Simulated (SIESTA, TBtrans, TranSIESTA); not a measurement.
# 3 layers of NaF(001) between Mo(100) leads (relaxed at zero bias, lead layers held): electron transport, part 2 of 4

Which level of theory is enough for the transmission of 3 layers of NaF(001) between Mo(100) leads (relaxed at zero bias, lead layers held)? The current runs along the third cell vector; the first and last atoms are layers of the leads.

SIESTA 5.4.2, TranSIESTA 5.4.2 and TBtrans 5.4.2; PBE, numerical atomic orbitals (DZP), PseudoDojo norm-conserving files converted to PSML; other levels are named step by step (the session's first sound run).

So far. Step 2 (Relaxation with the leads held): The path lists 7 of the run's 8 geometries; the energy of the last one is missing from the table. From the first geometry to the last the energy changes by -0.202 eV. Step 3 (The electrode): SIESTA lists orbital radii in bohr. The longest on the lead's atoms, 7.78 bohr, is 4.12 Å, so two such orbitals overlap up to 8.23 Å; the nearest atoms of layers two apart are 8.21 Å apart.

## 4. Self-consistent junction, 0 V

This step: PBE, numerical atomic orbitals (DZP), PseudoDojo norm-conserving files converted to PSML; open system by non-equilibrium Green functions (TranSIESTA 5.4.2).

System of this step: 3 layers of NaF(001) between Mo(100) leads as built, then relaxed. The cell holds 19 atoms: 13 Mo, 3 F and 3 Na. Cell: a = 3.160 Å, b = 3.160 Å, c = 28.660 Å, α = 90.0°, β = 90.0°, γ = 90.0°. Regions: left electrode layer, 4 atoms (4 Mo); scattering region, 11 atoms (5 Mo, 3 F and 3 Na); right electrode layer, 4 atoms (4 Mo). The structure's axis is c.

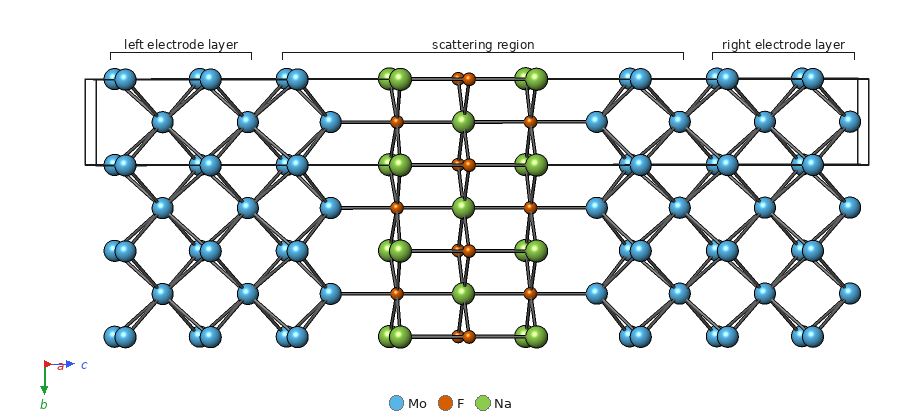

The cell of this step (molybdenum blue, fluorine orange, sodium green). 1×3×1 cells are drawn. Some periodic images of atoms are drawn too.

The scattering region is made self-consistent with the leads attached; the density comes from a contour in the complex plane, and the charge is free to flow in or out.

The input, DEV.fdf:

```
SystemLabel DEV
NumberOfAtoms 19
NumberOfSpecies 3
%block ChemicalSpeciesLabel
  1 42 Mo
  2 9 F
  3 11 Na
%endblock ChemicalSpeciesLabel
LatticeConstant 1.0 Ang
%block LatticeVectors
  3.160000 0.000000 0.000000
  0.000000 3.160000 0.000000
  0.000000 0.000000 28.660000
%endblock LatticeVectors
AtomicCoordinatesFormat Ang
%block AtomicCoordinatesAndAtomicSpecies
  0.000000 0.000000 0.790000 1
  1.580000 1.580000 2.370000 1
  0.000000 0.000000 3.950000 1
  1.580000 1.580000 5.530000 1
  -0.000000 0.000000 7.175499 1
  1.580000 1.580000 8.604438 1
  1.580000 1.580000 11.062631 2
  0.000000 -0.000000 10.988524 3
  0.000000 0.000000 13.537515 2
  1.580000 1.580000 13.529637 3
  1.580000 1.580000 16.018139 2
  0.000000 0.000000 16.039411 3
  1.580000 1.580000 18.474200 1
  -0.000000 -0.000000 19.901539 1
  1.580000 1.580000 21.551291 1
  0.000000 0.000000 23.130000 1
  1.580000 1.580000 24.710000 1
  0.000000 0.000000 26.290000 1
  1.580000 1.580000 27.870000 1
%endblock AtomicCoordinatesAndAtomicSpecies
XC.Functional GGA
XC.Authors PBE
PAO.BasisSize DZP
PAO.EnergyShift 0.01 Ry
PAO.SplitNorm 0.15
Mesh.Cutoff 300 Ry
ElectronicTemperature 300 K
Spin non-polarized
MaxSCFIterations 200
SCF.MustConverge true
SCF.DM.Tolerance 0.002
SCF.H.Tolerance 0.03 eV
TS.SCF.DM.Tolerance 0.0001
TS.SCF.H.Tolerance 2.205e-04 Ry
SCF.Mixer.Method Pulay
SCF.Mixer.Weight 0.05
SCF.Mixer.History 10
WriteMullikenPop 1
%block kgrid.MonkhorstPack
  8 0 0 0.0
  0 8 0 0.0
  0 0 2 0.0
%endblock kgrid.MonkhorstPack
%block TS.Elecs
  Left
  Right
%endblock TS.Elecs
%block TS.Elec.Left
  HS ELEC.TSHS
  DM-init bulk
  chemical-potential Left
  semi-inf-direction -A3
  electrode-position 1
  bulk true
  Eta 0.0001 eV
  Out-of-core true
  tbt.Out-of-core false
%endblock TS.Elec.Left
%block TS.Elec.Right
  HS ELEC.TSHS
  DM-init bulk
  chemical-potential Right
  semi-inf-direction +A3
  electrode-position end -1
  bulk true
  Eta 0.0001 eV
  Out-of-core true
  tbt.Out-of-core false
%endblock TS.Elec.Right
%block TS.ChemPots
  Left
  Right
%endblock TS.ChemPots
%block TS.ChemPot.Left
  mu V/2
  contour.eq
    begin
      C-Left
      T-Left
    end
%endblock TS.ChemPot.Left
%block TS.Contour.C-Left
  part circle
  from -80.0 eV + V/2 to -10 kT + V/2
  points 40
  method g-legendre
%endblock TS.Contour.C-Left
%block TS.Contour.T-Left
  part tail
  from prev to inf
  points 10
  method g-fermi
%endblock TS.Contour.T-Left
%block TS.ChemPot.Right
  mu -V/2
  contour.eq
    begin
      C-Right
      T-Right
    end
%endblock TS.ChemPot.Right
%block TS.Contour.C-Right
  part circle
  from -80.0 eV - V/2 to -10 kT - V/2
  points 40
  method g-legendre
%endblock TS.Contour.C-Right
%block TS.Contour.T-Right
  part tail
  from prev to inf
  points 10
  method g-fermi
%endblock TS.Contour.T-Right
TS.Elecs.Neglect.Principal true
TS.Contours.Eq.Pole 2.5 eV
%block TS.Contours.nEq
  neq
%endblock TS.Contours.nEq
%block TS.Contour.nEq.neq
  part line
  from -|V|/2 - 5 kT to |V|/2 + 5 kT
  delta 0.02 eV
  method mid-rule
%endblock TS.Contour.nEq.neq
Diag.ParallelOverK true
SaveElectrostaticPotential true
DM.UseSaveDM true
SolutionMethod transiesta
TS.Voltage 0 eV
TS.SCF.dQ.Converge false
TS.Contours.nEq.Eta 0.005 eV
```

The run is started by

```
$ OMP_NUM_THREADS=1 mpirun -n 4 siesta DEV.fdf > dzp.scf0.out
```

Output:

```text
[set-up: chosen lines alone; mixer, timer, moment and ruler lines and repeats of a warning are left out throughout]
                           *  WELCOME TO SIESTA  *
reinit: Reading from file DEV.fdf
reinit: System Label: DEV
Semicore shell(s) with  8 electrons included in the valence for Mo
Semicore shell(s) with  8 electrons included in the valence for Na
# WARNING: This information might be incomplete!
siesta: System type = bulk
initatomlists: Number of atoms, orbitals, and projectors:     19   313   297
redata: Spin configuration                          = none
redata: Mesh Cutoff                                 =   300.0000 Ry
redata: Max. number of SCF Iter                     =      200
Total number of electrons:   230.000000
siesta: k-grid: Number of k-points = 77
Electrode: Left has very few k-points in the semi-infinite direction, at least 20 is recommended.
ts: Voltage                                         =    0.0000 Volts
ts: Electronic temperature                          =  300.000000 K
ts: Solution method                                 =    BTD
ts:           >> Electrodes <<
ts: >> Left
ts:   Semi-infinite direction for electrode         = negative wrt. E3
ts:   Chemical shift                                =    0.000000 eV
ts:   Electronic temperature                        =  300.000000 K
ts:   Bulk H, S in electrode region                 =    T
ts: >> Right
ts:   Semi-infinite direction for electrode         = positive wrt. E3
ts:   Chemical shift                                =    0.000000 eV
ts:   Electronic temperature                        =  300.000000 K
ts:   Bulk H, S in electrode region                 =    T
ts:            >> Residual contour <<
ts:    Number of poles                              =   16
ts:          >> Equilibrium contour <<
 Left principal cell is extending out with 64 elements:
    Atom 4 connects with atom 1
    Orbital 65 connects with orbital 8
    Hamiltonian value: |H(65,7456)|@R=2 =  0.431E-06 eV
    Overlap          :  S(65,7456)|@R=2 = -0.528E-11
 Right principal cell is extending out with 64 elements:
    Atom 1 connects with atom 4
    Orbital 8 connects with orbital 65
    Hamiltonian value: |H(8,11237)|@R=-2 =  0.431E-06 eV
    Overlap          :  S(8,11237)|@R=-2 = -0.528E-11
Attempting to read DM, EDM from TSDE file... Failed...
Attempting to read DM from file... Failed...
transiesta: Initialization run using siesta
InitMesh: MESH = 36 x 36 x 300 = 388800
InitMesh: Mesh cutoff (required, used) =   300.000   302.825 Ry
[...]
iscf     Eharris(eV)        E_KS(eV)     FreeEng(eV)     dDmax    Ef(eV) dHmax(eV)
   scf:    1   -30429.417217   -30556.942999   -30556.961851  0.577322 -2.173394 67.290914
   scf:    2   -29238.520615   -30183.342576   -30183.362062  0.750413 -1.044635249.037816
   scf:    3   -30566.371805   -30580.972998   -30580.993428  0.573742 -2.202537 14.797380
   scf:    4   -30580.657618   -30582.417813   -30582.437490  0.095241 -2.323534 23.393581
   scf:    5   -30583.028650   -30584.670114   -30584.691363  0.073031 -2.331883 16.903070
   scf:    6   -30593.257482   -30590.189925   -30590.207248  0.097904 -2.494009  9.865749
   scf:    7   -30596.794886   -30594.919243   -30594.938239  0.268971 -3.173771 19.659996
   scf:    8   -30596.237448   -30595.625686   -30595.644324  0.017315 -3.231769 16.126867
   scf:    9   -30597.213944   -30597.023650   -30597.043837  0.074414 -3.510715  2.190855
   scf:   10   -30597.200377   -30597.185414   -30597.206949  0.039735 -3.571757  2.311346
   scf:   11   -30597.194230   -30597.205426   -30597.227800  0.010885 -3.597576  0.504036
   scf:   12   -30597.214103   -30597.214807   -30597.237300  0.006548 -3.601202  0.495137
[... 139 further cycles ...]
ts-scf:  133    18509.013693    18509.158166    18509.158166  0.002819 -3.632586 10.829253
ts-q:         D        E1        C1        E2        C2         dQ
ts-q:     0.050    54.361    -0.097    54.361    -0.085 -0.120E+03
ts-scf:  134    18509.100689    18509.186056    18509.186056  0.001716 -3.632586  8.706192
ts-q:     0.050    54.361    -0.097    54.361    -0.085 -0.120E+03
ts-scf:  135    18509.180726    18509.241123    18509.241123  0.001127 -3.632586  8.180589
ts-q:     0.050    54.361    -0.097    54.361    -0.085 -0.120E+03
ts-scf:  136    18509.249179    18509.200505    18509.200505  0.000842 -3.632586  4.956398
ts-q:     0.050    54.361    -0.097    54.361    -0.085 -0.120E+03
ts-scf:  137    18509.200644    18509.183631    18509.183631  0.000393 -3.632586  4.205477
ts-q:     0.050    54.361    -0.097    54.361    -0.085 -0.120E+03
ts-scf:  138    18509.197853    18509.180063    18509.180063  0.001505 -3.632586  1.139961
ts-q:     0.050    54.361    -0.097    54.361    -0.085 -0.120E+03
ts-scf:  139    18509.179369    18509.180586    18509.180586  0.000042 -3.632586  1.060772
ts-q:     0.050    54.361    -0.097    54.361    -0.085 -0.120E+03
ts-scf:  140    18509.164846    18509.147966    18509.147966  0.001089 -3.632586  0.366868
ts-q:     0.050    54.361    -0.097    54.361    -0.085 -0.120E+03
ts-scf:  141    18509.147306    18509.147068    18509.147068  0.000043 -3.632586  0.336117
ts-q:     0.050    54.361    -0.097    54.361    -0.085 -0.120E+03
ts-scf:  142    18509.142499    18509.152227    18509.152227  0.000192 -3.632586  0.009009
ts-q:     0.050    54.361    -0.097    54.361    -0.085 -0.120E+03
ts-scf:  143    18509.152223    18509.152238    18509.152238  0.000000 -3.632586  0.008562
ts-q:     0.050    54.361    -0.097    54.361    -0.085 -0.120E+03
ts-scf:  144    18509.152159    18509.152416    18509.152416  0.000002 -3.632586  0.000408
SCF Convergence by DM+H criterion
max |DM_out - DM_in|         :     0.0000016786
max |H_out - H_in|      (eV) :     0.0004083147
     Q(TS) - Q(dev)          :  -119.7711778216
SCF cycle converged after 144 iterations
[...]
siesta: E_KS(eV) =            25167.9378
[...]
Max 5405.451716    constrained
[...]
Max 5405.451716    constrained
[...]
transiesta: Charge distribution, target =    230.00000
Total charge                  [Q]  :    110.22882
Device                        [D]  :      0.05017
Left                          [E1] :    54.36089
Left                 / device [C1] :    -0.09683
Right                         [E2] :    54.36089
Right                / device [C2] :    -0.08540
Other                         [O]  :      1.63911
Excess charge                [dQ]  : -1.19771E+02
[...]
siesta: Final energy (eV):
siesta:  Band Struct. =  -57479.757937
siesta:       Kinetic =    4802.937752
siesta:       Hartree = -294853.681876
siesta:         Edftu =       0.000000
siesta:       Eso     =       0.000000
siesta:    Ext. field =       0.000000
siesta:         Exch. =   -2325.106444
siesta:         Corr. =    -180.341841
siesta:     Bulk bias =       0.000000
siesta:   Exch.-corr. =   -2505.448285
siesta:  Ion-electron =  331710.089060
siesta:       Ion-ion =  -13985.958822
siesta:       Ekinion =       0.000000
siesta: D3 dispersion =       0.000000
siesta:         Total =   25167.937829
ts:         E-dN  =       0.000000
ts:     Band Stru =      92.240103
ts:       Kinetic =       1.035236
ts:      Ion-elec =  329853.206164
ts:         Total =   18509.152416
siesta:         Fermi =      -3.632586
siesta: Atomic forces (eV/Ang):
siesta:      1    0.000000    0.000000   17.868065
siesta:      2    0.000000    0.000000   60.823632
siesta:      3   -0.000000   -0.000000   87.986851
siesta:      4    0.000000   -0.000000 -723.042474
siesta:      5   -0.000000    0.000000-5029.822292
siesta:      6    0.000000    0.000000-3645.689038
siesta:      7   -0.000000    0.000000-1044.658120
siesta:      8    0.000000   -0.000000-1441.238791
siesta:      9   -0.000000    0.000000 -384.710035
siesta:     10    0.000000   -0.000000 -491.677803
siesta:     11    0.000000    0.000000  295.269268
siesta:     12    0.000000   -0.000000  447.079580
siesta:     13    0.000000    0.000000 2109.984394
siesta:     14    0.000000   -0.000000 3770.388589
siesta:     15   -0.000000    0.000000 5405.451716
siesta:     16    0.000000   -0.000000  764.654261
siesta:     17   -0.000000   -0.000000 -108.494416
siesta:     18    0.000000    0.000000  -64.108804
siesta:     19   -0.000000    0.000000  -24.494190
siesta: ----------------------------------------
siesta:    Tot    0.000000    0.000000    1.570394
[...]
WARNING: BASIS_ENTHALPY and BASIS_HARRIS_ENTHALPY files are deprecated. They will be removed in future releases.
[...]
Mulliken Atomic Populations:
Atom #   charge [q] valence [e]  Species
     1     0.001028   13.998972  Mo
     2    -0.006565   14.006565  Mo
     3     0.025882   13.974118  Mo
     4     0.847629   13.152371  Mo
     5    14.019758   -0.019758  Mo
     6    14.002179   -0.002179  Mo
     7     7.000010   -0.000010  F
     8     8.999991    0.000009  Na
     9     6.999999    0.000001  F
    10     9.000046   -0.000046  Na
    11     7.000000    0.000000  F
    12     9.000004   -0.000004  Na
    13    14.000414   -0.000414  Mo
    14    14.001203   -0.001203  Mo
    15    14.017345   -0.017345  Mo
    16     0.843332   13.156668  Mo
    17     0.018847   13.981153  Mo
    18    -0.002036   14.002036  Mo
    19     0.002114   13.997886  Mo
--------------------
 Total   119.771178
[...]
Job completed
Job completed
```

Wall time 14 min (4 MPI ranks of Arm Neoverse V2, shared host); peak memory 1.2 GiB.

The run finished; it serves as a test, and its numbers are not taken as the result.

The cycle met its tolerances with 120 electrons missing, so this case is not a sound solution and its transmission is not used. The charge balance is the check that shows it.

## 5. The junction at zero bias, case periodic cell

This step: PBE, numerical atomic orbitals (DZP), PseudoDojo norm-conserving files converted to PSML; periodic run of the junction (SIESTA 5.4.2).

Changed here: periodic cell. A periodic run needs no contour and no self-energies in its cycle; at zero bias it agrees with the open one where the leads screen well.

Edit DEV.fdf of step 4 so:

```diff
@@ -46,6 +46,4 @@
 SCF.MustConverge true
-SCF.DM.Tolerance 0.002
-SCF.H.Tolerance 0.03 eV
-TS.SCF.DM.Tolerance 0.0001
-TS.SCF.H.Tolerance 2.205e-04 Ry
+SCF.DM.Tolerance 0.0001
+SCF.H.Tolerance 0.001 eV
 SCF.Mixer.Method Pulay
@@ -143,5 +141,3 @@
 DM.UseSaveDM true
-SolutionMethod transiesta
-TS.Voltage 0 eV
-TS.SCF.dQ.Converge false
-TS.Contours.nEq.Eta 0.005 eV
+SolutionMethod diagon
+TS.HS.Save true
```

The run is started by

```
$ OMP_NUM_THREADS=1 mpirun -n 4 siesta DEV.fdf > periodic.scf0.out
```

Output:

```text
[...]
initatomlists: Number of atoms, orbitals, and projectors:     19   313   297
siesta: k-grid: Number of k-points = 77
Attempting to read DM from file... Failed...
InitMesh: MESH = 36 x 36 x 300 = 388800
[...]
iscf     Eharris(eV)        E_KS(eV)     FreeEng(eV)     dDmax    Ef(eV) dHmax(eV)
[...]
scf:   24   -30597.220418   -30597.220417   -30597.242749  0.000146 -3.622889  0.002299
   scf:   25   -30597.220417   -30597.220417   -30597.242749  0.000072 -3.622989  0.001429
   scf:   26   -30597.220418   -30597.220417   -30597.242750  0.000150 -3.623141  0.000950
   scf:   27   -30597.220419   -30597.220418   -30597.242750  0.000072 -3.623177  0.000975
[...]
SCF Convergence by DM+H criterion
max |DM_out - DM_in|         :     0.0000724774
max |H_out - H_in|      (eV) :     0.0009748420
SCF cycle converged after 27 iterations
siesta:         Total =  -30597.220418
siesta:         Fermi =      -3.623177
Job completed
```

It took 92 s on 4 MPI ranks; peak memory 1.2 GiB.

The potential energy less E_F, planar mean oscillates, so the rows of the table below give means over windows of 1.62 Å about each position, cut where the curve ends. Its first 14 maxima inside the range that stand out by 2 % of the span (Å: eV): 1.6: -8.03, 3.2: -7.92, 4.8: -7.88, 6.4: -6.94, 7.9: -10.5, 9.9: 0.0705, 12.2: 0.454, 14.8: 0.340, 17.1: 0.247, 19.2: -10.4, 20.7: -6.78, 22.4: -7.84, 23.9: -7.98, 25.5: -7.93. Its first 14 minima: 0.8: -27.9, 2.4: -28.0, 3.9: -27.8, 5.5: -27.8, 7.2: -28.0, 8.6: -27.6, 11.0: -14.5, 13.6: -14.8, 16.0: -14.8, 18.5: -27.4, 19.9: -28.0, 21.6: -27.7, 23.1: -27.9, 24.7: -27.9.

Electrostatic, planar mean. Potential energy less E_F, planar mean against z; means over each step:

| z (Å) | potential energy less E_F, planar mean (eV) |
| --- | --- |
| 0.81 | -16.9 |
| 2.43 | -16.9 |
| 4.05 | -16.8 |
| 5.67 | -16.5 |
| 7.29 | -17.5 |
| 8.91 | -14.4 |
| 10.53 | -5.74 |
| 12.15 | -1.15 |
| 13.77 | -6.60 |
| 15.39 | -4.83 |
| 17.01 | -2.52 |
| 18.63 | -17.1 |
| 20.25 | -16.5 |
| 21.87 | -16.9 |
| 23.49 | -17.0 |
| 25.11 | -17.1 |
| 26.73 | -17.1 |
| 28.35 | -20.3 |

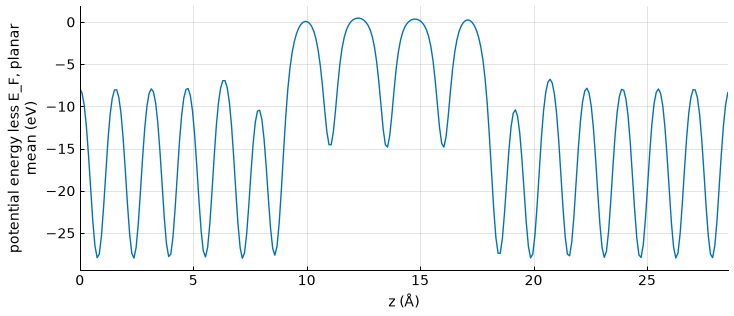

Potential energy less E_F, planar mean against z.

Counted from each run's Fermi level, the end layer's on-site energies lie 0.040 eV from those of the bulk electrode, a small step on average.

[end of part 2 of 4]

[Logs are printed without paths, hosts, clocks, repeated set-up lines and the standing remarks that a program may print on its own settings, such as how far it seeks lower states.]

[Hosts, paths, dates, database ids (printed as entryN), source tags and the programs' standing remarks are cut or masked in the printed files.]

[The hand estimate by Mott's formula is printed only where it lies within 25 % of the full integral.]
